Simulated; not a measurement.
# Hg2O: structure types compared, part 2 of 3

Aim: relax 2 candidate structures of Hg2O by the same steps and rank them by energy.

DFT PBE, scalar-relativistic, plane waves, PAW. The steps go on from the part before.

## (4) Relaxing cell and atoms (candidate A)

File input.yaml:

```yaml
crystal:
  lattice:
    - [5.39627981, 0.0, 0.0]
    - [0.0, 5.9968910194, 0.0]
    - [0.0, 0.0, 3.5851159912]
  atoms:
    - { symbol: Hg, position: [0.2110518704, 0.3690167876, 0.0] }
    - { symbol: Hg, position: [0.7889481296, 0.6309832124, 0.0] }
    - { symbol: Hg, position: [0.7110518704, 0.1309832124, 0.5] }
    - { symbol: Hg, position: [0.2889481296, 0.8690167876, 0.5] }
    - { symbol: O, position: [0.0, 0.0, 0.0] }
    - { symbol: O, position: [0.5, 0.5, 0.5] }
basis:
  ecutwfc: 420
kpoints:
  mp_grid: { grid: [8, 6, 10] }
hamiltonian:
  xc: pbe
scf:
  occupations: { method: gaussian, width: 0.01 }
output:
  forces: true
  stress: true
  eigenvalues: true
relax:
  adjacent_minimum: "off"
  f_tol: 0.01
  max_steps: 80
  cell: { stress_tol: 0.05 }
```

On the command line:

```sh
dft run input.yaml --threads 1 --pin off --max-ram 2560MiB --backend cpu --events-out ev --progress --plain --runs-dir out
```

The log of the run:

```text
Warning: RAYON_NUM_THREADS=1 ignored (pool sized by the plan → 1); use --threads N
Engine: dft, x86_64-unknown-linux-gnu
Pseudopotentials: kind: paw
Pseudopotential: Hg, paw, valence charge 20, recommended cutoff 420 eV (normal), Hg.paw
Pseudopotential: O, paw, valence charge 6, recommended cutoff 420 eV (normal), O.paw
Functional definition: PBE
  parameter kappa = 0.804
  parameter beta = 0.06672455060314922
  exchange = pbe_x(kappa = kappa, mu = beta*pi^2/3)
  correlation = pbe_c(beta = beta)
Crystal: 6 atoms, lattice volume = 116.018 Å³
Basis set: ecut = 420 eV, 2245 PW (Γ), exchange–correlation on 80×90×48 points (8 copies of the dense FFT grid, shifted against one another)
Bands: 56, of which v1, the nominal top of the filled ones, is band 46 counted from 1 (45 counted from 0)
Symmetry: 8 space group operations
Space group: Pnnm (ITA 58), of the structure as read, at distance tolerance 4.9e-5 Å
k-points: 120 of 480
Non-local potential: Hg, projectors of the file, l = 0: 3, l = 1: 2, l = 2: 2, l = 3: 1
Non-local potential: O, projectors of the file, l = 0: 2, l = 1: 2, l = 2: 1
PAW form: soft (Blöchl's): semilocal exchange-correlation on the pseudo side does not see the compensation charge
PAW one-centre angular grid: Hg, 590 points (default); XC on 64 Gauss nodes
PAW one-centre angular grid: O, 110 points (default); XC on 64 Gauss nodes
Initial density: superposition of atomic densities (neutral atoms: chi_scale 0, normalization atom), corrected by the library's trained network
Initial wavefunctions: pseudopotential atomic-orbital guess
Functional: x = pbe(κ = 0.804, μ = 0.2195149727645171), c = pbe(β = 0.06672455060314922)
SCF iter   1: F=—  HF=-56383.589599 eV  |F-HF|=—  |Δ(HF+E_count)|=         —  Δρ=4.31e-3  dr2=2.36e-2  ethr=1.77e-3  ⟨swp⟩=6.1  Hψ=23423  notcnv=0  defer=8
preconditioner: auto → Resta (q_TF=auto, 2.625 Å⁻¹)  ε∞=6.6  [insulator: Δε(μ)=0.060 eV  Ē_g=11.309 eV  σ=0.010 eV  W_gap=1.00  n_scr=38 (ndim 8)  ℏωp=26.7 eV  f_vac=0.006  D(μ)=0.00/eV (n_scr^D=0)  ε∞_Penn≈6.6]
SCF iter   2: F=—  HF=-56383.589425 eV  |F-HF|=—  |Δ(HF+E_count)|=   1.75e-4  Δρ=2.20e-3  dr2=7.13e-3  ethr=2.57e-5  ⟨swp⟩=2.0  Hψ=9282  notcnv=0  defer=529
SCF iter   3: F=—  HF=-56383.588128 eV  |F-HF|=—  |Δ(HF+E_count)|=   1.30e-3  Δρ=3.23e-4  dr2=1.89e-4  ethr=7.75e-6  ⟨swp⟩=2.4  Hψ=8854  notcnv=0  defer=531
SCF iter   4: F=—  HF=-56383.588142 eV  |F-HF|=—  |Δ(HF+E_count)|=   1.41e-5  Δρ=9.14e-5  dr2=7.68e-6  ethr=2.06e-7  ⟨swp⟩=2.2  Hψ=8856  notcnv=0  defer=531
SCF iter   5: F=—  HF=-56383.588120 eV  |F-HF|=—  |Δ(HF+E_count)|=   2.25e-5  Δρ=2.26e-5  dr2=7.75e-7  ethr=8.35e-9  ⟨swp⟩=2.2  Hψ=9567  notcnv=0  defer=531
SCF iter   6: F=-56383.588120 eV  HF=-56383.588120 eV  |F-HF|=8.96e-9  |Δ(HF+E_count)|=   2.30e-7  Δρ=5.54e-6  dr2=5.53e-8  ethr=1.09e-10  ⟨swp⟩=8.6  Hψ=28410  notcnv=0
SCF 1 converged in 6 iterations: F = -56383.588120 eV  dr2 = 5.53e-8
relax step   1: F+E_penalty+E_count = -56383.58812023 eV  Δ(F+E_penalty+E_count) = +0.000e0 eV  max|allowed force component| = 3.599e-2 eV/Å  Δτ_max = 0.0000 Å  P = -0.043 GPa  Ω = 116.018 Å³  (6 SCF iters, dr2 threshold 1.00e-7 eV, accepted)
Crystal: 6 atoms, lattice volume = 115.866 Å³
Basis set: ecut = 420 eV, 2239 PW (Γ), exchange–correlation on 80×90×48 points (8 copies of the dense FFT grid, shifted against one another)
Initial density: handed on by an earlier stage of this run
Initial wavefunctions: those handed on with the density
iter 1 solved again at ethr=4.01e-7 eV; its pass at ethr=3.10e-3 eV (dr2=3.69e-4 eV) is discarded
SCF iter   1: F=—  HF=-56383.590564 eV  |F-HF|=—  |Δ(HF+E_count)|=         —  Δρ=1.22e-3  dr2=3.54e-4  ethr=4.01e-7  ⟨swp⟩=3.1  Hψ=33347  notcnv=0
preconditioner: auto → Resta (q_TF=auto, 2.625 Å⁻¹)  ε∞=6.6  [insulator: Δε(μ)=0.061 eV  Ē_g=11.314 eV  σ=0.010 eV  W_gap=1.00  n_scr=38 (ndim 8)  ℏωp=26.7 eV  f_vac=0.003  D(μ)=0.00/eV (n_scr^D=0)  ε∞_Penn≈6.6]
SCF iter   2: F=—  HF=-56383.590529 eV  |F-HF|=—  |Δ(HF+E_count)|=   3.51e-5  Δρ=6.40e-4  dr2=1.11e-4  ethr=3.85e-7  ⟨swp⟩=1.0  Hψ=6720  notcnv=0
SCF iter   3: F=—  HF=-56383.590474 eV  |F-HF|=—  |Δ(HF+E_count)|=   5.54e-5  Δρ=5.10e-5  dr2=3.24e-6  ethr=1.21e-7  ⟨swp⟩=2.0  Hψ=7189  notcnv=0
iter 4 did not close the SCF: its close was put off for the readings that it lacked (scf_convergence_deferred on its scf_iter line)
SCF iter   4: F=-56383.590474 eV  HF=-56383.590474 eV  |F-HF|=1.67e-8  |Δ(HF+E_count)|=   4.71e-7  Δρ=9.34e-6  dr2=9.81e-8  ethr=3.52e-9  ⟨swp⟩=2.4  Hψ=9717  notcnv=0
iter 5 did not close the SCF: its close was put off for the readings that it lacked (scf_convergence_deferred on its scf_iter line)
SCF iter   5: F=-56383.590474 eV  HF=-56383.590474 eV  |F-HF|=5.61e-9  |Δ(HF+E_count)|=   3.30e-8  Δρ=3.20e-6  dr2=1.02e-8  ethr=1.07e-10  ⟨swp⟩=2.2  Hψ=10140  notcnv=0
SCF iter   6: F=-56383.590474 eV  HF=-56383.590474 eV  |F-HF|=4.07e-10  |Δ(HF+E_count)|=   6.69e-9  Δρ=9.61e-7  dr2=1.35e-9  ethr=1.11e-11  ⟨swp⟩=1.1  Hψ=18258  notcnv=0
SCF 2 converged in 6 iterations: F = -56383.590474 eV  dr2 = 1.35e-9
relax step   2: F+E_penalty+E_count = -56383.59047440 eV  Δ(F+E_penalty+E_count) = -2.354e-3 eV  max|allowed force component| = 3.433e-2 eV/Å  Δτ_max = 0.0107 Å  P = +0.002 GPa  Ω = 115.866 Å³  energy of the carried Pulay correction = +2.404e-4 eV  (6 SCF iters, dr2 threshold 1.72e-7 eV, accepted)
Crystal: 6 atoms, lattice volume = 116.121 Å³
Basis set: ecut = 420 eV, 2243 PW (Γ), exchange–correlation on 80×90×48 points (8 copies of the dense FFT grid, shifted against one another)
iter 1 solved again at ethr=2.31e-6 eV; its pass at ethr=3.10e-3 eV (dr2=2.12e-3 eV) is discarded
SCF iter   1: F=—  HF=-56383.592934 eV  |F-HF|=—  |Δ(HF+E_count)|=         —  Δρ=2.95e-3  dr2=2.16e-3  ethr=2.31e-6  ⟨swp⟩=3.2  Hψ=34707  notcnv=0
preconditioner: auto → Resta (q_TF=auto, 2.624 Å⁻¹)  ε∞=6.6  [insulator: Δε(μ)=0.041 eV  Ē_g=11.300 eV  σ=0.010 eV  W_gap=1.00  n_scr=38 (ndim 8)  ℏωp=26.7 eV  f_vac=0.003  D(μ)=0.03/eV (n_scr^D=0)  ε∞_Penn≈6.6]
SCF iter   2: F=—  HF=-56383.592610 eV  |F-HF|=—  |Δ(HF+E_count)|=   3.24e-4  Δρ=1.53e-3  dr2=6.05e-4  ethr=2.31e-6  ⟨swp⟩=1.0  Hψ=6720  notcnv=0
SCF iter   3: F=—  HF=-56383.592547 eV  |F-HF|=—  |Δ(HF+E_count)|=   6.30e-5  Δρ=1.24e-4  dr2=1.60e-5  ethr=6.58e-7  ⟨swp⟩=2.9  Hψ=10298  notcnv=0
SCF iter   4: F=—  HF=-56383.592491 eV  |F-HF|=—  |Δ(HF+E_count)|=   5.58e-5  Δρ=2.40e-5  dr2=6.60e-7  ethr=1.74e-8  ⟨swp⟩=2.0  Hψ=9974  notcnv=0
iter 5 did not close the SCF: its close was put off for the readings that it lacked (scf_convergence_deferred on its scf_iter line)
SCF iter   5: F=-56383.592491 eV  HF=-56383.592491 eV  |F-HF|=2.63e-8  |Δ(HF+E_count)|=   7.82e-8  Δρ=7.21e-6  dr2=5.39e-8  ethr=7.18e-10  ⟨swp⟩=2.0  Hψ=10069  notcnv=0
SCF iter   6: F=-56383.592491 eV  HF=-56383.592491 eV  |F-HF|=1.48e-9  |Δ(HF+E_count)|=   3.35e-8  Δρ=2.26e-6  dr2=5.88e-9  ethr=5.86e-11  ⟨swp⟩=2.0  Hψ=21786  notcnv=0
SCF 3 converged in 6 iterations: F = -56383.592491 eV  dr2 = 5.88e-9
relax step   3: F+E_penalty+E_count = -56383.59249138 eV  Δ(F+E_penalty+E_count) = -2.017e-3 eV  max|allowed force component| = 2.696e-2 eV/Å  Δτ_max = 0.0271 Å  P = -0.156 GPa  Ω = 116.121 Å³  energy of the carried Pulay correction = -1.641e-4 eV  (6 SCF iters, dr2 threshold 7.37e-8 eV, accepted)
[... 11 lines left out ...]
relax step   4: F+E_penalty+E_count = -56383.59407691 eV  Δ(F+E_penalty+E_count) = -1.586e-3 eV  max|allowed force component| = 9.924e-3 eV/Å  Δτ_max = 0.0216 Å  P = +0.252 GPa  Ω = 115.528 Å³  energy of the carried Pulay correction = +7.771e-4 eV  (6 SCF iters, dr2 threshold 1.83e-7 eV, accepted)
[... 14 lines left out ...]
relax step   5: F+E_penalty+E_count = -56383.59375675 eV  Δ(F+E_penalty+E_count) = +3.202e-4 eV  max|allowed force component| = 3.717e-3 eV/Å  Δτ_max = 0.0048 Å  P = -0.007 GPa  Ω = 115.995 Å³  energy of the carried Pulay correction = +3.581e-5 eV  (6 SCF iters, dr2 threshold 2.02e-7 eV, accepted)
[... 12 lines left out ...]
relax step   6: F+E_penalty+E_count = -56383.59427863 eV  Δ(F+E_penalty+E_count) = -5.219e-4 eV  max|allowed force component| = 3.873e-3 eV/Å  Δτ_max = 0.0000 Å  P = -0.004 GPa  Ω = 115.995 Å³  stress off target by 6.37e-2 GPa  SCF on the basis re-selected at this cell (its energy is not comparable with the rows above)  (6 SCF iters)
[... 11 lines left out ...]
relax step   7: F+E_penalty+E_count = -56383.59446622 eV  Δ(F+E_penalty+E_count) = -1.876e-4 eV  max|allowed force component| = 3.889e-3 eV/Å  Δτ_max = 0.0077 Å  P = -0.007 GPa  Ω = 115.993 Å³  energy of the carried Pulay correction = +1.790e-5 eV  (6 SCF iters, dr2 threshold 1.01e-8 eV, accepted)
[... 12 lines left out ...]
relax step   8: F+E_penalty+E_count = -56383.59455414 eV  Δ(F+E_penalty+E_count) = -8.792e-5 eV  max|allowed force component| = 2.356e-3 eV/Å  Δτ_max = 0.0131 Å  P = -0.007 GPa  Ω = 116.021 Å³  energy of the carried Pulay correction = -1.024e-5 eV  (8 SCF iters, accepted)
[... 12 lines left out ...]
relax step   9: F+E_penalty+E_count = -56383.59453700 eV  Δ(F+E_penalty+E_count) = +1.715e-5 eV  max|allowed force component| = 1.853e-3 eV/Å  Δτ_max = 0.0062 Å  P = -0.003 GPa  Ω = 116.045 Å³  energy of the carried Pulay correction = -4.321e-5 eV  (7 SCF iters, accepted)
iter 1 solved again at ethr=1.19e-7 eV; its pass at ethr=3.10e-3 eV (dr2=1.10e-4 eV) is discarded
SCF iter   1: F=—  HF=-56383.594647 eV  |F-HF|=—  |Δ(HF+E_count)|=         —  Δρ=8.99e-5  dr2=3.67e-7  ethr=1.19e-7  ⟨swp⟩=3.1  Hψ=41692  notcnv=0
SCF iter   2: F=—  HF=-56383.594616 eV  |F-HF|=—  |Δ(HF+E_count)|=   3.08e-5  Δρ=4.56e-5  dr2=9.04e-8  ethr=3.99e-10  ⟨swp⟩=2.0  Hψ=10321  notcnv=0
SCF iter   3: F=—  HF=-56383.594636 eV  |F-HF|=—  |Δ(HF+E_count)|=   2.04e-5  Δρ=1.12e-6  dr2=2.75e-10  ethr=9.82e-11  ⟨swp⟩=2.0  Hψ=10321  notcnv=0
iter 4 did not close the SCF: its close was put off for the readings that it lacked (scf_convergence_deferred on its scf_iter line)
SCF iter   4: F=-56383.594636 eV  HF=-56383.594636 eV  |F-HF|=7.28e-11  |Δ(HF+E_count)|=   3.97e-9  Δρ=2.42e-7  dr2=2.61e-11  ethr=1.00e-12  ⟨swp⟩=2.0  Hψ=10074  notcnv=0
iter 5 did not close the SCF: its close was put off for the readings that it lacked (scf_convergence_deferred on its scf_iter line)
SCF iter   5: F=-56383.594636 eV  HF=-56383.594636 eV  |F-HF|=7.28e-12  |Δ(HF+E_count)|=  8.00e-11  Δρ=3.57e-8  dr2=1.41e-12  ethr=1.00e-12  ⟨swp⟩=1.0  Hψ=6720  notcnv=0
iter 6 did not close the SCF: its close was put off for the readings that it lacked (scf_convergence_deferred on its scf_iter line)
SCF iter   6: F=-56383.594636 eV  HF=-56383.594636 eV  |F-HF|=1.46e-11  |Δ(HF+E_count)|=  2.18e-11  Δρ=1.29e-8  dr2=2.47e-13  ethr=1.00e-12  ⟨swp⟩=1.0  Hψ=6720  notcnv=0
iter 7 did not close the SCF: its close was put off for the readings that it lacked (scf_convergence_deferred on its scf_iter line)
SCF iter   7: F=-56383.594636 eV  HF=-56383.594636 eV  |F-HF|=0.00e0  |Δ(HF+E_count)|=  1.46e-11  Δρ=3.10e-9  dr2=1.16e-14  ethr=1.00e-12  ⟨swp⟩=1.0  Hψ=6720  notcnv=0
SCF iter   8: F=-56383.594636 eV  HF=-56383.594636 eV  |F-HF|=2.18e-11  |Δ(HF+E_count)|=  7.28e-12  Δρ=5.69e-10  dr2=4.29e-16  ethr=1.00e-12  ⟨swp⟩=1.0  Hψ=13920  notcnv=0
SCF 10 converged in 8 iterations: F = -56383.594636 eV  dr2 = 4.29e-16
relax step  10: F+E_penalty+E_count = -56383.59463621 eV  Δ(F+E_penalty+E_count) = -9.921e-5 eV  max|allowed force component| = 1.815e-3 eV/Å  Δτ_max = 0.0000 Å  P = -0.002 GPa  Ω = 116.045 Å³  stress off target by 1.44e-2 GPa  SCF on the basis re-selected at this cell (its energy is not comparable with the rows above)  (8 SCF iters)
basis re-selected at this cell: Δ(F+E_penalty+E_count) = -9.921e-5 eV, ΔP = +0.001 GPa vs the last step (what re-selecting the basis moved, of the pressure what is left beyond the Pulay correction that the steps carried, after the strain that the cell walked since its last selection, with what the two solves' SCF thresholds leave and, on support functions, any second-order correction that the steps lacked; it is no measure of the basis error at this ecutwfc). This SCF's stress stands 1.44e-2 GPa from its target on what of the cell is left free (relax.cell.stress_tol is 5.00e-2 GPa) and its largest allowed force component is 1.82e-3 eV/Å (relax.f_tol is 1.00e-2 eV/Å): within both
SCF converged after 8 iterations
Free energy (F): -56383.594636 eV
Harris-Foulkes:  -56383.594636 eV  (|F-HF|=2.18e-11)
Internal energy: -56383.594585 eV  (E = F + TS)
E sigma→0 (E₀):  -56383.594611 eV
Entropy (-TS):   -0.000051 eV (-0.009 meV/atom)
Fermi energy:    12.161728 eV
--- Per-component energies (eV) ---
  E_band       = -1654.475079
  E_kinetic    = 2755.132181
  E_local      = -11115.556982  (includes V_loc(G=0)·N_el)
  E_nonlocal   = 391.300010
  E_hartree    = 4690.989717
  E_xc         = -1024.862400
  E_vxc        = -1231.538479  (∫ρ·V_xc dr)
  E_paw        = -40093.139760  (= ΣΔE_a)
  E_vpaw       = -1835.799364  (= ΣTr[D̂ρ^β])
  E_aug_tail   = 0.008121  (compensation charges beyond the density's cutoff)
  E_ewald      = -11987.465472
  E_smearing   = -0.000051  (= −TS)
  E_closure    = 0.000000  (closes the sum)
  Σ components = -56383.594636   (vs F -56383.594636, Δ=0.00e0)
--- Forces (eV/Å), atoms counted from 1 ---
  atom   1  Hg     0.00181508     0.00002509    -0.00000000
  atom   2  Hg    -0.00181508    -0.00002509     0.00000000
  atom   3  Hg     0.00181508    -0.00002509    -0.00000000
  atom   4  Hg    -0.00181508     0.00002509     0.00000000
  atom   5  O      0.00000000     0.00000000     0.00000000
  atom   6  O      0.00000000     0.00000000     0.00000000
  max |Σ_I F_I| component: 3.16e-29 eV/Å
--- Stress (GPa, compression-positive) ---
        0.003765      -0.000000      -0.000000
       -0.000000       0.005062      -0.000000
       -0.000000      -0.000000      -0.014446
  P = ⅓ Tr σ = -0.0019 GPa (-0.019 kbar)
--- Band table (eV; the first three rows and the last of 120) ---
  k-point 0: bands = ["-101.9270", "-101.9267", "-101.9241", "-101.9240", "-50.4978", "-50.4921", "-50.4307", "-50.4260", "-50.3805", "-50.3767", "-50.3733", "-50.3716", "-50.3555", "-50.3521", "-50.3494", "-50.3487", "-5.2238", "-5.0565", "4.8422", "4.9806", "5.1600", "5.2158", "5.3647", "5.5772", "5.7820", "5.7827", "5.8272", "5.8524", "5.8785", "5.9526", "6.1077", "6.1979", "6.4301", "6.5512", "6.5946", "6.7243", "6.7797", "6.8250", "7.2276", "7.9501", "8.5386", "9.6326", "9.7351", "10.1664", "10.5145", "10.9861", "14.1908", "14.2540", "14.3788", "16.2471", "17.7262", "18.6062", "19.9112", "20.0936", "22.5307", "22.7609"]
  k-point 1: bands = ["-101.9270", "-101.9267", "-101.9241", "-101.9240", "-50.4976", "-50.4922", "-50.4305", "-50.4260", "-50.3809", "-50.3773", "-50.3737", "-50.3721", "-50.3553", "-50.3520", "-50.3494", "-50.3489", "-5.2071", "-5.0491", "4.8319", "5.0368", "5.1726", "5.2717", "5.3668", "5.5942", "5.7295", "5.7851", "5.8395", "5.8629", "5.9281", "5.9653", "6.1059", "6.2155", "6.3586", "6.5238", "6.6198", "6.6771", "6.6905", "6.8530", "7.2969", "8.0673", "8.6287", "9.5394", "9.8010", "10.1223", "10.5071", "10.9283", "14.2242", "14.2365", "14.6662", "16.4989", "17.6454", "18.6875", "19.1953", "19.8394", "21.8582", "22.1267"]
  k-point 2: bands = ["-101.9269", "-101.9267", "-101.9241", "-101.9240", "-50.4971", "-50.4925", "-50.4301", "-50.4263", "-50.3818", "-50.3787", "-50.3747", "-50.3734", "-50.3547", "-50.3517", "-50.3496", "-50.3493", "-5.1624", "-5.0305", "4.8223", "5.1739", "5.1945", "5.3908", "5.3921", "5.6253", "5.6369", "5.6454", "5.8312", "5.9493", "6.0457", "6.0681", "6.1493", "6.2279", "6.2657", "6.4584", "6.5780", "6.5914", "6.6502", "6.8575", "7.4645", "8.3484", "8.8580", "9.0240", "9.9603", "10.4478", "10.4730", "10.8299", "14.1539", "14.2889", "15.2745", "17.1387", "17.3396", "17.7273", "18.6078", "19.4739", "20.5518", "20.8931"]
  k-point 119: bands = ["-101.9268", "-101.9268", "-101.9241", "-101.9241", "-50.4942", "-50.4942", "-50.4280", "-50.4280", "-50.3831", "-50.3831", "-50.3777", "-50.3777", "-50.3533", "-50.3533", "-50.3490", "-50.3490", "-5.0100", "-5.0100", "4.9494", "4.9494", "5.1831", "5.1831", "5.2978", "5.2978", "5.6618", "5.6618", "5.6621", "5.6621", "6.4680", "6.4680", "6.5268", "6.5268", "6.7057", "6.7057", "6.7713", "6.7713", "6.9273", "6.9273", "8.3576", "8.3576", "8.8720", "8.8720", "9.2142", "9.2142", "11.7908", "11.7908", "14.1020", "14.1020", "14.7539", "14.7539", "15.7493", "15.7493", "20.4767", "20.4767", "21.0273", "21.0273"]
--- Relaxed structure (8 steps of the walk, 8 accepted, 2 SCFs on fresh bases) ---
  F+E_penalty+E_count = -56383.59463621 eV   max|allowed force component| = 1.815e-3 eV/Å   (the final SCF, on the basis selected at the relaxed cell)
  cell:  # Å, volume = 116.0448 Å³
    - [5.552857176510888, 1.1080610283244753e-32, 1.2614860343085862e-31]
    - [1.2313893021989483e-32, 5.908070734606578, 4.1440986131695374e-33]
    - [8.607419547854682e-32, 2.477462765142984e-33, 3.537231631238771]
  atoms:
    - { symbol: Hg, position: [0.21455182062889824, 0.3835719458303109, 1.2567559946396813e-32] }
    - { symbol: Hg, position: [0.7854481793711017, 0.616428054169689, -1.235859624878945e-32] }
    - { symbol: Hg, position: [0.7145518206288981, 0.11642805416968903, 0.49999999999999994] }
    - { symbol: Hg, position: [0.28544817937110184, 0.8835719458303112, 0.49999999999999994] }
    - { symbol: O, position: [-8.036663854801137e-20, -4.821174478478285e-20, 1.6221409535075676e-34] }
    - { symbol: O, position: [0.5, 0.5, 0.49999999999999994] }
```

It took 5.2 min on 1 thread of Intel Xeon Platinum 8488C (Sapphire Rapids), shared host; peak memory 0.79 GiB.

The steps of the relaxation:

| step | energy from step 1 (eV/cell) | largest force component (eV/Å) | pressure (GPa) | volume (Å³) |
| --- | --- | --- | --- | --- |
| 1 | 0.0000 | 0.0360 | -0.04 | 116.02 |
| 2 | -0.0024 | 0.0343 | 0.00 | 115.87 |
| 3 | -0.0044 | 0.0270 | -0.16 | 116.12 |
| 4 | -0.0060 | 0.0099 | 0.25 | 115.53 |
| 5 | -0.0056 | 0.0037 | -0.01 | 115.99 |
| 6 | -0.0062 | 0.0039 | 0.00 | 115.99 |
| 7 | -0.0063 | 0.0039 | -0.01 | 115.99 |
| 8 | -0.0064 | 0.0024 | -0.01 | 116.02 |
| 9 | -0.0064 | 0.0019 | 0.00 | 116.04 |
| 10 | -0.0065 | 0.0018 | 0.00 | 116.04 |

Step 1 is the start. Steps 6, 10 each repeat the geometry before them on a plane-wave basis chosen anew, so the energy can jump there without any move.

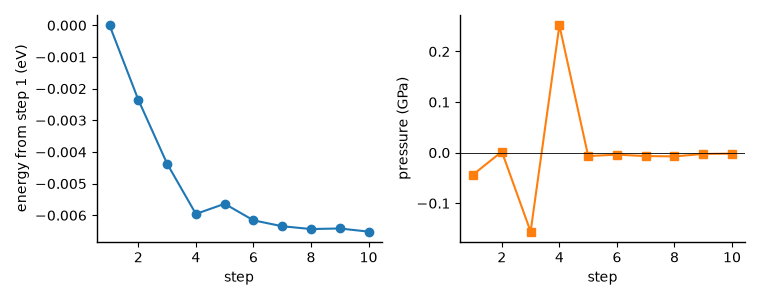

Energy and pressure along the relaxation.

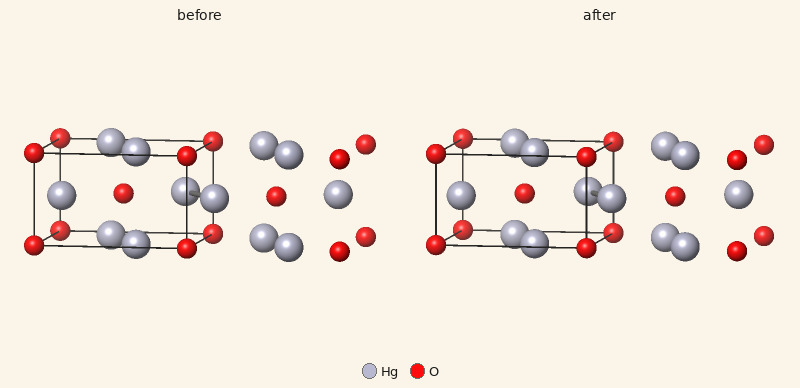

Before and after, at one scale.

|  | before | after | change |
| --- | --- | --- | --- |
| a (Å) | 5.396 | 5.553 | +2.9 % |
| b (Å) | 5.997 | 5.908 | -1.5 % |
| c (Å) | 3.585 | 3.537 | -1.3 % |
| volume (Å³/atom) | 19.34 | 19.34 | 0.0 % |
| shortest distance (Å) | 2.489 | 2.473 | -0.7 % |
| space group (0.01 Å) | Pnnm | Pnnm | same |

Forces and stress were held to the start's 8 operations: a distortion of lower symmetry was not tested.

(Part 2 of 3 ends here.)
